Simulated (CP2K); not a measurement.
# CH4BFO (SMILES OCBF) at AM1

Aim: the energy change on altering one bond length of CH4BFO at AM1, from 2 runs. 

Program for the calculation: CP2K 2026.2.

5 further runs of the same task are left out: 3 that didn't finish, 2 set aside as unsound or not needed. Runs told in other sessions of the task aren't counted.

**1. The molecule**

CH4BFO: 8 atoms, total charge 0, spin state singlet. As SMILES, `OCBF`. The coordinates come from a PBE0-D4/def2-TZVP relaxation. This is one conformer, not always the lowest.

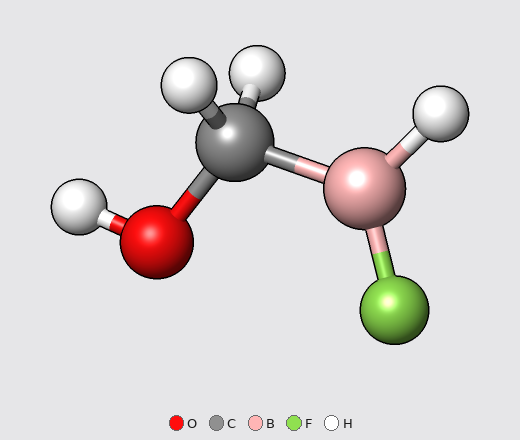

The structure, seen from a chosen angle (oxygen red, carbon grey, boron pink, fluorine green, hydrogen white).

**2. A single-point energy at AM1**

File gas.inp:

```
&GLOBAL
  PROJECT_NAME gas
  RUN_TYPE ENERGY
  PRINT_LEVEL MEDIUM
&END GLOBAL

&FORCE_EVAL
  METHOD QUICKSTEP
  &DFT
    CHARGE 0
    MULTIPLICITY 1
    &QS
      METHOD AM1
      EPS_DEFAULT 1.0E-10
      &SE
        &COULOMB
          CUTOFF [angstrom] 50
          RC_RANGE [angstrom] 0
        &END COULOMB
        &EXCHANGE
          CUTOFF [angstrom] 50
          RC_RANGE [angstrom] 0
        &END EXCHANGE
      &END SE
    &END QS
    &POISSON
      PERIODIC NONE
      POISSON_SOLVER ANALYTIC
    &END POISSON
    &SCF
      SCF_GUESS ATOMIC
      EPS_SCF 1.0E-06
      MAX_SCF 80
      &DIAGONALIZATION
        ALGORITHM STANDARD
      &END DIAGONALIZATION
      &MIXING
        METHOD DIRECT_P_MIXING
        ALPHA 0.4
      &END MIXING
    &END SCF
    &PRINT
      &MOMENTS
        PERIODIC F
        REFERENCE COM
        MAX_MOMENT 1
      &END MOMENTS
      &MO ON
        ENERGIES T
        OCCUPATION_NUMBERS T
        NDIGITS 6
        &EACH
          QS_SCF 0
        &END EACH
        ADD_LAST NUMERIC
      &END MO
      &HIRSHFELD OFF
      &END HIRSHFELD
    &END PRINT
  &END DFT
  &SUBSYS
    &CELL
      ABC [angstrom] 18.8 19.7 17.7
      PERIODIC NONE
    &END CELL
    &COORD
      O     -1.240500     0.762600    -0.169300
      C      0.117900     0.425000    -0.013600
      B      0.368600    -1.112000     0.076000
      F     -0.622900    -1.976700     0.007200
      H     -1.319100     1.717500    -0.217300
      H      0.563100     0.872000     0.893700
      H      0.744200     0.799800    -0.843400
      H      1.481000    -1.545400     0.210800
    &END COORD
    &TOPOLOGY
      &CENTER_COORDINATES
      &END CENTER_COORDINATES
    &END TOPOLOGY
  &END SUBSYS
&END FORCE_EVAL
```

Started as:

```
OMP_NUM_THREADS=1 cp2k.psmp -i gas.inp -o gas.out
```

The log of the run:

```text
CP2K| version string:                                       CP2K version 2026.2
[...]
 GLOBAL| Method name                                                        CP2K
[...]
 GLOBAL| Run type                                                         ENERGY
[...]
                             - Atoms:                                          8
[...]
                             - Spherical basis functions:                     20
[...]
 Number of electrons:                                                         24
[...]
     1 P_Mix/Diag. 0.40E+00    0.0     0.83360063       -33.1793899852 -3.32E+01
[...]
    17 DIIS/Diag.  0.18E-06    0.0     0.00000031       -38.9637471675 -3.79E-12
  *** SCF run converged in    17 steps ***
  Core-core repulsion energy [eV]:                           1456.59734753021507
  Core Hamiltonian energy [eV]:                             -1730.98380775119449
  Two-electron integral energy [eV]:                        -1571.74204088686588
  Electronic energy [eV]:                                   -2516.85482819462732
  Total energy [eV]:                                        -1060.25748066441224
  Atomic reference energy [eV]:                              1054.24316552963205
  Heat of formation [kcal/mol]:                              -138.69341283036749
[...]
 SE_DIPOLE| Moment [Debye]         -1.84384988      -1.54323845      -0.12838165
 SE_DIPOLE| Derivative [a.u.]       0.00000000       0.00000000       0.00000000
 ENERGY| Total FORCE_EVAL ( QS ) energy [hartree]            -38.963747167491242
[...]
```

It took 0.24 s on 1 thread of Arm Neoverse V2, shared host.

**3. The distorted shape**

File job.inp:

```
&global
  project_name job
  run_type ENERGY
  print_level MEDIUM
&end global

&force_eval
  method Quickstep
  &dft
    ! Quickstep
    &qs
      method AM1
      eps_default 1.0E-10
      &se
        &coulomb
          cutoff [angstrom] 50
          rc_range [angstrom] 0
        &end coulomb
        &exchange
          cutoff [angstrom] 50
          rc_range [angstrom] 0
        &end exchange
      &end se
    &end qs
    &poisson
      periodic NONE
      poisson_solver ANALYTIC
    &end poisson
    ! SCF settings
    &scf
      scf_guess ATOMIC
      eps_scf 1.0E-06
      max_scf 80
      &diagonalization
        algorithm STANDARD
      &end diagonalization
      &mixing
        method DIRECT_P_MIXING
        alpha 0.4
      &end mixing
    &end scf
    ! extra output
    &print
      &moments
        periodic F
        reference COM
        max_moment 1
      &end moments
      &mo ON
        energies T
        occupation_numbers T
        ndigits 6
        &each
          qs_scf 0
        &end each
        add_last NUMERIC
      &end mo
      &hirshfeld OFF
      &end hirshfeld
    &end print
  &end dft
  &subsys
    &cell
      abc 18.8 20 17.7
      periodic NONE
    &end cell
    &coord
      O     -1.216922     0.476160    -0.154902
      C      0.141478     0.138560     0.000798
      B      0.392178    -1.398440     0.090398
      F     -0.599322    -2.263140     0.021598
      H     -1.319100     1.717500    -0.217300
      H      0.586678     0.585560     0.908098
      H      0.767778     0.513360    -0.829002
      H      1.504578    -1.831840     0.225198
    &end coord
    &topology
      &center_coordinates
      &end center_coordinates
    &end topology
  &end subsys
&end force_eval
```

Started as:

```
OMP_NUM_THREADS=1 cp2k.psmp -i job.inp -o job.out
```

The log of the run:

```text
CP2K| version string:                                       CP2K version 2026.2
[...]
 GLOBAL| Method name                                                        CP2K
[...]
 GLOBAL| Run type                                                         ENERGY
[...]
                             - Atoms:                                          8
[...]
                             - Spherical basis functions:                     20
[...]
 Number of electrons:                                                         24
[...]
     1 P_Mix/Diag. 0.40E+00    0.0     0.77763947       -33.3260592887 -3.33E+01
[...]
    17 DIIS/Diag.  0.26E-06    0.0     0.00000024       -38.9229959430 -3.55E-12
  *** SCF run converged in    17 steps ***
  Core-core repulsion energy [eV]:                           1439.42578983494377
  Core Hamiltonian energy [eV]:                             -1727.84358207658147
  Two-electron integral energy [eV]:                        -1541.46158242008619
  Electronic energy [eV]:                                   -2498.57437328662445
  Total energy [eV]:                                        -1059.14858345168091
  Atomic reference energy [eV]:                              1054.24316552963205
  Heat of formation [kcal/mol]:                              -113.12163358946781
[...]
 SE_DIPOLE| Moment [Debye]         -1.72901967      -1.83632690      -0.10419687
 SE_DIPOLE| Derivative [a.u.]       0.00000000       0.00000000       0.00000000
 ENERGY| Total FORCE_EVAL ( QS ) energy [hartree]            -38.922995942982524
[...]
```

Run time: 0.24 s. Hardware: 1 thread of Arm Neoverse V2, shared host.

**4. Results**

Level: AM1.

| quantity | value |
| --- | --- |
| first shape: total energy | -38.96375 Eh |
| first shape: dipole moment | 2.41 D |
| first shape: HOMO energy | -11.11 eV |
| first shape: heat of formation | -138.7 kcal/mol |
| distorted shape: total energy | -38.92300 Eh |
| distorted shape: dipole moment | 2.52 D |
| distorted shape: HOMO energy | -10.89 eV |
| distorted shape: heat of formation | -113.1 kcal/mol |
| energy change with the O1–H5 bond stretched from 0.959 to 1.247 Å | 1.109 eV |

**Reading.** With the O1–H5 bond stretched from 0.959 to 1.247 Å the energy rises by 1.11 eV (107 kJ/mol). The first shape isn't relaxed at this level, so the change isn't measured from a minimum.
